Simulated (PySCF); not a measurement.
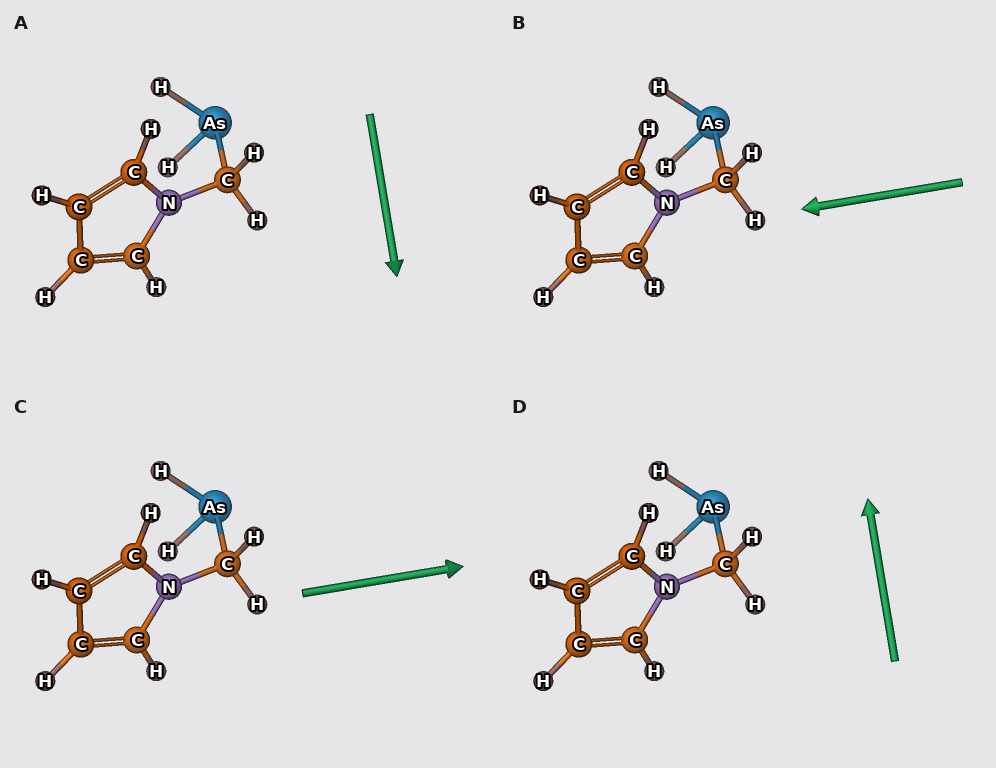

The same molecule four times, each with an arrow. Computed geometry: GFN2-xTB optimisation. No frequency run is at hand to confirm it as a minimum. Level of theory: B3LYP/pcJ-1 (pcSseg-1 on As), gas phase (PySCF 2.14.0).

Which arrow points along the dipole moment, from the negative to the positive end?

Answer. C. The dipole moment is 1.36 D.

The geometry is semi-empirical. Around As such bond lengths and angles can be off by a tenth of an ångström or more and by several degrees, and values that hang on the shape move with them.

The PySCF run behind this (15 atoms in its input) took 2.4 min (wall time) on one thread of Intel Xeon at 2.7 GHz, with a peak memory of 1.2 GiB. The host was shared with other jobs.
